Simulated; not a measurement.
**How PbS (Galena, Fm-3m) expands on warming**

How much does PbS (Galena) expand with temperature?

Main program and level: unnamed code; DFT LDA, scalar-relativistic, plane waves, PAW.

The database entry behind the starting cell differs from later determinations by our own check (about 0.1 % short), so it need not match the best structure at ambient conditions.

## 1. Set-up

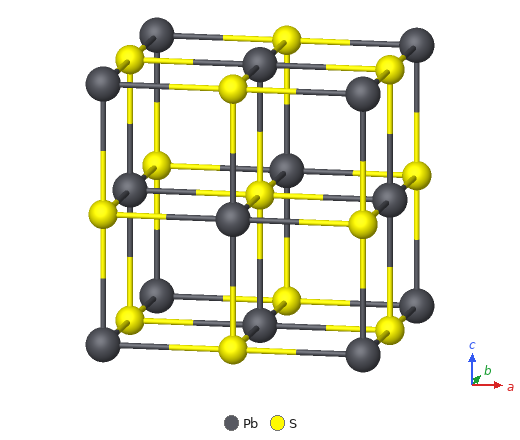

Start, viewed slightly off an axis; lead dark grey, sulfur yellow. This picture shows the conventional cell, with its axes. Some periodic images of atoms are drawn too.

## 2. A first coarse run

A cheap single point shows whether the cell is a metal or an insulator and how far it is from rest; that sets the k-mesh and the occupations of what follows.

Contents of input.yaml:

```yaml
crystal:
  lattice:
    - [0.0, 2.96575, 2.96575]
    - [2.96575, 0.0, 2.96575]
    - [2.96575, 2.96575, 0.0]
  atoms:
    - { symbol: Pb, position: [0.0, 0.0, 0.0] }
    - { symbol: S, position: [0.5, 0.5, 0.5] }
kpoints:
  mp_grid: { grid: [6, 6, 6] }
hamiltonian:
  xc: lda
scf:
  occupations: { method: gaussian, width: 0.1 }
  lower_state_search: "off"
output:
  forces: true
  stress: true
  eigenvalues: true
```

The run is started by

```sh
$ dft run input.yaml --threads 8 --pin off --max-ram 16384MiB --backend cpu --events-out ev --progress --plain --runs-dir out
```

Numbers of over 12 decimals in the logs are rounded to 6 here.

Output:

```text
Engine: dft, aarch64-unknown-linux-gnu
Pseudopotentials: kind: paw
Pseudopotential: Pb, paw, valence charge 14, recommended cutoff 420 eV (normal), Pb.paw
Pseudopotential: S, paw, valence charge 6, recommended cutoff 420 eV (normal), S.paw
Functional definition: SPW92
  exchange = slater_x
  correlation = pw_c
Crystal: 2 atoms, lattice volume = 52.172 Å³
Basis set: ecut = 420 eV, 965 PW (Γ)
Bands: 14, of which v1, the nominal top of the filled ones, is band 10 counted from 1 (9 counted from 0)
Symmetry: 48 space group operations
Space group: Fm-3m (ITA 225), of the structure as read, at distance tolerance 3.7e-5 Å
k-points: 16 of 216
Non-local potential: Pb, projectors of the file, l = 0: 2, l = 1: 2, l = 2: 2, l = 3: 2
Non-local potential: S, projectors of the file, l = 0: 2, l = 1: 2, l = 2: 2
PAW form: soft (Blöchl's): semilocal exchange-correlation on the pseudo side does not see the compensation charge
PAW frozen core: Pb, regenerated for the run's functional, and the local potential with it (the file was generated under x = pbe(κ = 0.804, μ = 0.219515), c = pbe(β = 0.066725))
PAW frozen core: S, regenerated for the run's functional, and the local potential with it (the file was generated under x = pbe(κ = 0.804, μ = 0.219515), c = pbe(β = 0.066725))
PAW one-centre angular grid: Pb, 590 points (default); XC on 64 Gauss nodes
PAW one-centre angular grid: S, 110 points (default); XC on 64 Gauss nodes
Initial density: superposition of atomic densities (neutral atoms: chi_scale 0, normalization atom), corrected by the library's trained network
Initial wavefunctions: pseudopotential atomic-orbital guess
Functional: x = slater, c = lda
SCF iter   1: F=—  HF=-12472.947457 eV  |F-HF|=—  |Δ(HF+E_count)|=         —  Δρ=5.73e-3  dr2=2.44e-2  ethr=1.77e-3  ⟨swp⟩=5.5  Hψ=1252  notcnv=0
preconditioner: auto → none  [insulator: Δε(μ)=0.166 eV  Ē_g=15.294 eV  σ=0.100 eV  W_gap=0.76  n_scr=14 (ndim 8)  ℏωp=23.0 eV  f_vac=0.000  D(μ)=0.21/eV (n_scr^D=0)  ε∞_Penn≈3.3]
SCF iter   2: F=—  HF=-12472.939953 eV  |F-HF|=—  |Δ(HF+E_count)|=   7.50e-3  Δρ=2.62e-3  dr2=5.64e-3  ethr=1.22e-4  ⟨swp⟩=1.0  Hψ=352  notcnv=0
SCF iter   3: F=—  HF=-12472.938295 eV  |F-HF|=—  |Δ(HF+E_count)|=   1.66e-3  Δρ=2.90e-4  dr2=5.23e-5  ethr=2.82e-5  ⟨swp⟩=1.8  Hψ=244  notcnv=0
SCF iter   4: F=—  HF=-12472.938282 eV  |F-HF|=—  |Δ(HF+E_count)|=   1.27e-5  Δρ=5.33e-5  dr2=9.94e-7  ethr=2.62e-7  ⟨swp⟩=2.7  Hψ=370  notcnv=0
SCF iter   5: F=—  HF=-12472.938282 eV  |F-HF|=—  |Δ(HF+E_count)|=   1.89e-7  Δρ=1.69e-5  dr2=1.47e-7  ethr=4.97e-9  ⟨swp⟩=2.0  Hψ=384  notcnv=0
SCF iter   6: F=-12472.938282 eV  HF=-12472.938282 eV  |F-HF|=5.97e-10  |Δ(HF+E_count)|=   4.26e-8  Δρ=2.36e-6  dr2=1.94e-9  ethr=5.00e-10  ⟨swp⟩=5.7  Hψ=1142  notcnv=0
SCF 1 converged in 6 iterations: F = -12472.938282 eV  dr2 = 1.94e-9
  greatest PAW one-centre occupation: 0.982 electrons in one spin orbital (limit 2), on the Pb atom at site 0 (counted from 0), in its partial waves of l = 2
SCF converged after 6 iterations
Free energy (F): -12472.938282 eV
Harris-Foulkes:  -12472.938282 eV  (|F-HF|=5.97e-10)
Internal energy: -12472.937741 eV  (E = F + TS)
E sigma→0 (E₀):  -12472.938011 eV
Entropy (-TS):   -0.000541 eV (-0.271 meV/atom)
Fermi energy:    8.227874 eV
--- Per-component energies (eV) ---
  E_band       = -60.766870
  E_kinetic    = 393.909033
  E_local      = -1226.223859  (includes V_loc(G=0)·N_el)
  E_nonlocal   = 383.619441
  E_hartree    = 473.731081
  E_xc         = -315.713233
  E_vxc        = -221.505260  (∫ρ·V_xc dr)
  E_paw        = -10668.979334  (= ΣΔE_a)
  E_vpaw       = -338.029353  (= ΣTr[D̂ρ^β])
  E_aug_tail   = 0.000049  (compensation charges beyond the density's cutoff)
  E_ewald      = -1513.356403
  E_core_change = 0.075484  (= ΣΔE_core)
  E_smearing   = -0.000541  (= −TS)
  E_closure    = -0.000000  (closes the sum)
  Σ components = -12472.938282   (vs F -12472.938282, Δ=0.00e0)
--- Forces (eV/Å), atoms counted from 1 ---
  atom   1  Pb    -0.00000000     0.00000000     0.00000000
  atom   2  S      0.00000000    -0.00000000     0.00000000
  max |Σ_I F_I| component: 4.52e-30 eV/Å
--- Stress (GPa, compression-positive) ---
       -2.638329      -0.000000      -0.000000
       -0.000000      -2.638329       0.000000
        0.000000      -0.000000      -2.638329
  P = ⅓ Tr σ = -2.6383 GPa (-26.383 kbar)
--- Band table (eV; the first three rows and the last of 16) ---
  k-point 0: bands = [... 6 lower, 2.0020, 5.9783, 5.9783, 5.9783, 13.2015, 13.2015, 13.2015, 14.7629]
  k-point 1: bands = [... 6 lower, 1.2630, 6.0540, 6.0540, 6.5051, 11.4113, 12.0228, 12.0228, 14.6688]
  k-point 2: bands = [... 6 lower, -0.0860, 6.2513, 6.2513, 7.3594, 9.4803, 10.5656, 10.5656, 15.3477]
  k-point 15: bands = [... 6 lower, 0.2198, 3.2591, 4.1357, 6.3228, 11.1752, 12.2815, 13.1272, 14.8779]
```

Wall time 0.35 s (8 threads of Arm Neoverse V2, shared host); peak memory 0.31 GiB; 1.1 s of CPU time.

The column dr2 measures how far the density is from self-consistency, as an energy; F and HF (Harris–Foulkes) agree once it is small.

Numbers from this step:

| Item | Value |
| --- | --- |
| pressure | -2.638 GPa |
| volume per atom | 26.09 Å³/atom |
| gap on the k-mesh | 0.2324 eV |

The start is under -2.6 GPa at this level and looks like an insulator or semiconductor on this mesh.

## 3. Finding the static equilibrium

Phonons are second derivatives about a minimum, so cell and atoms are relaxed first, inside the symmetry of the start.

input.yaml, the sections that differ from step 2:

```yaml
kpoints:
  mp_grid: { grid: [10, 10, 10] }
scf:
  occupations: { method: gaussian, width: 0.01 }
  lower_state_search: "off"
relax:
  adjacent_minimum: "off"
  f_tol: 0.005
  max_steps: 80
  cell: { stress_tol: 0.05 }
# crystal, hamiltonian, output: as in step 2
```

Output:

```text
[...]
Crystal: 2 atoms, lattice volume = 52.172 Å³
Basis set: ecut = 420 eV, 965 PW (Γ)
Bands: 14, of which v1, the nominal top of the filled ones, is band 10 counted from 1 (9 counted from 0)
Symmetry: 48 space group operations
[...]
k-points: 47 of 1000
[...]
SCF iter   1: F=—  HF=-12472.943873 eV  |F-HF|=—  |Δ(HF+E_count)|=         —  Δρ=5.54e-3  dr2=2.19e-2  ethr=1.77e-3  ⟨swp⟩=6.4  Hψ=4006  notcnv=0
[...]
SCF iter   6: F=-12472.935493 eV  HF=-12472.935493 eV  |F-HF|=1.70e-9  |Δ(HF+E_count)|=   6.87e-8  Δρ=3.00e-6  dr2=4.02e-9  ethr=5.00e-10  ⟨swp⟩=5.1  Hψ=3026  notcnv=0
SCF 1 converged in 6 iterations: F = -12472.935493 eV  dr2 = 4.02e-9
[...]
relax step   1: F+E_penalty+E_count = -12472.93549307 eV  Δ(F+E_penalty+E_count) = +0.000e0 eV  max|allowed force component| = 4.898e-30 eV/Å  Δτ_max = 0.0000 Å  P = -2.580 GPa  Ω = 52.172 Å³  (6 SCF iters, dr2 threshold 1.00e-7 eV, accepted)
Crystal: 2 atoms, lattice volume = 48.565 Å³
Basis set: ecut = 420 eV, 941 PW (Γ)
[...]
iter 1 solved again at ethr=8.91e-6 eV; its pass at ethr=3.10e-3 eV (dr2=1.78e-3 eV) is discarded
[...]
SCF iter   6: F=-12472.946631 eV  HF=-12472.946631 eV  |F-HF|=2.18e-11  |Δ(HF+E_count)|=  1.04e-10  Δρ=2.92e-7  dr2=3.32e-11  ethr=3.40e-11  ⟨swp⟩=1.3  Hψ=2037  notcnv=0
SCF 2 converged in 6 iterations: F = -12472.946631 eV  dr2 = 3.32e-11
relax step   2: F+E_penalty+E_count = -12472.94663142 eV  Δ(F+E_penalty+E_count) = -1.114e-2 eV  max|allowed force component| = 1.775e-29 eV/Å  Δτ_max = 0.0000 Å  P = +1.835 GPa  Ω = 48.565 Å³  energy of the carried Pulay correction = +3.751e-4 eV  (6 SCF iters, dr2 threshold 2.00e-7 eV, accepted)
Crystal: 2 atoms, lattice volume = 50.002 Å³
[...]
SCF iter   6: F=-12472.954280 eV  HF=-12472.954280 eV  |F-HF|=1.64e-11  |Δ(HF+E_count)|=  1.58e-10  Δρ=2.73e-7  dr2=2.66e-11  ethr=5.90e-12  ⟨swp⟩=1.2  Hψ=2021  notcnv=0
SCF 3 converged in 6 iterations: F = -12472.954280 eV  dr2 = 2.66e-11
relax step   3: F+E_penalty+E_count = -12472.95427993 eV  Δ(F+E_penalty+E_count) = -7.649e-3 eV  max|allowed force component| = 2.202e-30 eV/Å  Δτ_max = 0.0000 Å  P = -0.065 GPa  Ω = 50.002 Å³  energy of the carried Pulay correction = +2.225e-4 eV  (6 SCF iters, dr2 threshold 2.00e-7 eV, accepted)
[...]
relax step   4: F+E_penalty+E_count = -12472.95429532 eV  Δ(F+E_penalty+E_count) = -1.539e-5 eV  max|allowed force component| = 2.038e-30 eV/Å  Δτ_max = 0.0000 Å  P = +0.001 GPa  Ω = 49.951 Å³  energy of the carried Pulay correction = +2.278e-4 eV  (6 SCF iters, dr2 threshold 1.05e-8 eV, accepted)
[...]
SCF iter   8: F=-12472.954080 eV  HF=-12472.954080 eV  |F-HF|=1.82e-12  |Δ(HF+E_count)|=    0.00e0  Δρ=3.43e-10  dr2=5.99e-17  ethr=1.00e-12  ⟨swp⟩=2.6  Hψ=1780  notcnv=0
SCF 5 converged in 8 iterations: F = -12472.954080 eV  dr2 = 5.99e-17
relax step   5: F+E_penalty+E_count = -12472.95408019 eV  Δ(F+E_penalty+E_count) = +2.151e-4 eV  max|allowed force component| = 2.761e-30 eV/Å  Δτ_max = 0.0000 Å  P = -0.001 GPa  Ω = 49.951 Å³  stress off target by 1.44e-3 GPa  SCF on the basis re-selected at this cell (its energy is not comparable with the rows above)  (8 SCF iters)
basis re-selected at this cell: Δ(F+E_penalty+E_count) = +2.151e-4 eV, ΔP = -0.002 GPa vs the last step (what re-selecting the basis moved, of the pressure what is left beyond the Pulay correction that the steps carried, after the strain that the cell walked since its last selection, with what the two solves' SCF thresholds leave and, on support functions, any second-order correction that the steps lacked; it is no m [...]
SCF converged after 8 iterations
Free energy (F): -12472.954080 eV
[...]
Internal energy: -12472.954080 eV  (E = F + TS)
E sigma→0 (E₀):  -12472.954080 eV
Fermi energy:    8.902246 eV
[...]
--- Stress (GPa, compression-positive) ---
       -0.001435      -0.000000      -0.000000
       -0.000000      -0.001435      -0.000000
       -0.000000      -0.000000      -0.001435
  P = ⅓ Tr σ = -0.0014 GPa (-0.014 kbar)
--- Band table (eV; the first three rows and the last of 47) ---
  k-point 0: bands = [... 6 lower, 2.7884, 6.4656, 6.4656, 6.4656, 14.0323, 14.0323, 14.0323, 15.3543]
  k-point 1: bands = [... 6 lower, 2.4399, 6.4957, 6.4957, 6.7303, 13.0765, 13.4331, 13.4331, 15.3374]
  k-point 2: bands = [... 6 lower, 1.6377, 6.5838, 6.5838, 7.2874, 11.6730, 12.3958, 12.3958, 15.3444]
  k-point 46: bands = [... 6 lower, 0.6568, 3.7601, 4.3274, 7.3676, 11.2995, 13.0930, 13.7097, 16.1564]
--- Relaxed structure (4 steps of the walk, 4 accepted, 1 SCFs on fresh bases) ---
  F+E_penalty+E_count = -12472.95408019 eV   max|allowed force component| = 2.761e-30 eV/Å   (the final SCF, on the basis selected at the relaxed cell)
  cell:  # Å, volume = 49.9511 Å³
    - [0, 2.923065, 2.923065]
    - [2.923065, 0, 2.923065]
    - [2.923065, 2.923065, 0]
  atoms:
    - { symbol: Pb, position: [0, 0, 0] }
    - { symbol: S, position: [0.5, 0.5, 0.5] }
```

It took 1.8 s on 8 threads; peak memory 0.38 GiB.

Step by step:

| step | energy less that of the first step (eV) | largest force component (eV/Å) | pressure (GPa) | volume (Å³) |
| --- | --- | --- | --- | --- |
| 1 | 0.0000 | 0.0000 | -2.58 | 52.17 |
| 2 | -0.0111 | 0.0000 | 1.83 | 48.57 |
| 3 | -0.0188 | 0.0000 | -0.06 | 50.00 |
| 4 | -0.0188 | 0.0000 | 0.00 | 49.95 |
| 5* | -0.0186 | 0.0000 | 0.00 | 49.95 |

Relaxation steps marked * repeat the geometry before them on a plane-wave basis chosen anew for their cell, so energy and pressure can jump there.

Forces are held to the 48 operations that the run works with; a distortion that breaks them can't arise in this run.

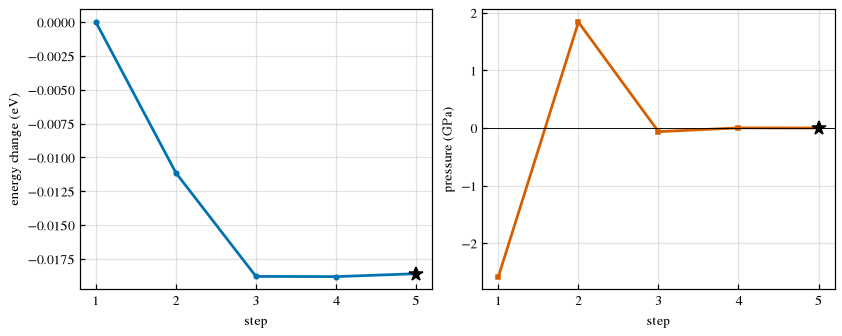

Energy and pressure along the relaxation. Stars mark steps on a basis chosen anew.

| conventional cell, symmetrised | before | after | change |
| --- | --- | --- | --- |
| a (Å) | 5.931 | 5.846 | -1.4 % |
| b (Å) | 5.931 | 5.846 | -1.4 % |
| c (Å) | 5.931 | 5.846 | -1.4 % |
| volume (Å³/atom) | 26.09 | 24.98 | -4.3 % |

Final coordinates:

```xyz
2
Lattice="0.0000 2.9231 2.9231 2.9231 0.0000 2.9231 2.9231 2.9231 0.0000" Properties=species:S:1:pos:R:3 pbc="T T T"
Pb    0.0000    0.0000    0.0000
S     2.9231    2.9231    2.9231
```

Numbers from this step:

```
pressure          : -0.001435 GPa
volume per atom   : 24.98 Å³/atom
gap on the k-mesh : 0.06444 eV
```

The relaxation ends with a pressure of 0.00 GPa.

## 4. Tight relaxation

The relaxation is repeated with tighter thresholds on force and stress, since phonons are sensitive to what is left; a change of mesh or smearing in the input moves the cell too.

input.yaml, the sections that differ from step 3:

```yaml
crystal:
  lattice:
    - [0.0, 2.9230646801, 2.9230646801]
    - [2.9230646801, 0.0, 2.9230646801]
    - [2.9230646801, 2.9230646801, 0.0]
  atoms:
    - { symbol: Pb, position: [0.0, 0.0, 0.0] }
    - { symbol: S, position: [0.5, 0.5, 0.5] }
kpoints:
  mp_grid: { grid: [12, 12, 12] }
relax:
  adjacent_minimum: "off"
  f_tol: 0.001
  max_steps: 60
  cell: { stress_tol: 0.01 }
# hamiltonian, scf, output: as in step 3
```

Output:

```text
[...]
Crystal: 2 atoms, lattice volume = 49.951 Å³
Basis set: ecut = 420 eV, 941 PW (Γ)
Bands: 14, of which v1, the nominal top of the filled ones, is band 10 counted from 1 (9 counted from 0)
Symmetry: 48 space group operations
[...]
k-points: 72 of 1728
[...]
k-point 71: bands = [... 6 lower, 0.5922, 4.0333, 4.0333, 7.7394, 10.8570, 13.3989, 13.3989, 16.9500]
--- Relaxed structure (1 steps of the walk, 1 accepted, 1 SCFs on fresh bases) ---
[...]
cell:  # Å, volume = 49.9511 Å³
    - [0.0, 2.9230646801, 2.9230646801]
    - [2.9230646801, 0.0, 2.9230646801]
    - [2.9230646801, 2.9230646801, 0.0]
  atoms:
    - { symbol: Pb, position: [0.0, 0.0, 0.0] }
    - { symbol: S, position: [0.5, 0.5, 0.5] }
[key lines of the parts left out:]
SCF converged after 8 iterations
Free energy (F): -12472.953931 eV
Fermi energy:    8.902335 eV
P = ⅓ Tr σ = -0.0001 GPa (-0.001 kbar)
```

Run time: 1.2 s. Hardware: 8 threads; peak memory 0.39 GiB.

Little changed from the start: no atom moved by 0.005 Å and no cell edge by 0.1 %.

This step gave:

```yaml
pressure: -7.66e-5 GPa
gap_on_the_k_mesh: 0.06431 eV
```

The residual pressure is -7.7e-5 GPa, small enough for phonons.

## 5. A new level, relaxed again

The functional, the potentials or the cutoff change, so the crystal is relaxed again at the new setting.

input.yaml, as its differences from that of step 4:

```diff
@@ -19,2 +19,4 @@
   eigenvalues: true
+basis:
+  ecutwfc: 550.0
 relax:
```

A higher cutoff as a rule lowers the total energy; the question is whether the property still moves.

Output:

```text
[...]
Crystal: 2 atoms, lattice volume = 49.951 Å³
Basis set: ecut = 550 eV, 1459 PW (Γ)
Bands: 14, of which v1, the nominal top of the filled ones, is band 10 counted from 1 (9 counted from 0)
Symmetry: 48 space group operations
[...]
k-points: 72 of 1728
[...]
k-point 71: bands = [... 6 lower, 0.5920, 4.0333, 4.0333, 7.7394, 10.8570, 13.3988, 13.3988, 16.9498]
--- Relaxed structure (1 steps of the walk, 1 accepted, 1 SCFs on fresh bases) ---
[...]
cell:  # Å, volume = 49.9511 Å³
    - [0.0, 2.9230646801, 2.9230646801]
    - [2.9230646801, 0.0, 2.9230646801]
    - [2.9230646801, 2.9230646801, 0.0]
  atoms:
    - { symbol: Pb, position: [0.0, 0.0, 0.0] }
    - { symbol: S, position: [0.5, 0.5, 0.5] }
[key lines of the parts left out:]
SCF converged after 9 iterations
Free energy (F): -12472.955091 eV
Fermi energy:    8.902257 eV
P = ⅓ Tr σ = 0.0004 GPa (0.004 kbar)
```

Wall time 1.8 s (8 threads); peak memory 0.44 GiB.

Little changed from the start: no atom moved by 0.005 Å and no cell edge by 0.1 %.

Numbers from this step:

| Item | Value |
| --- | --- |
| pressure | 4.03e-4 GPa |
| gap on the k-mesh | 0.06441 eV |

The residual pressure is 4.0e-4 GPa, small enough for phonons.

[end of part 1 of 3]

[Logs are printed without paths, hosts, clocks, repeated set-up lines and the standing remarks that a program may print on its own settings, such as how far it seeks lower states.]

[Hosts, paths, dates, database ids (printed as entryN), source tags and the programs' standing remarks are cut or masked in the printed files.]

[A step with changed settings may run another functional than the one named; its input shows which.]
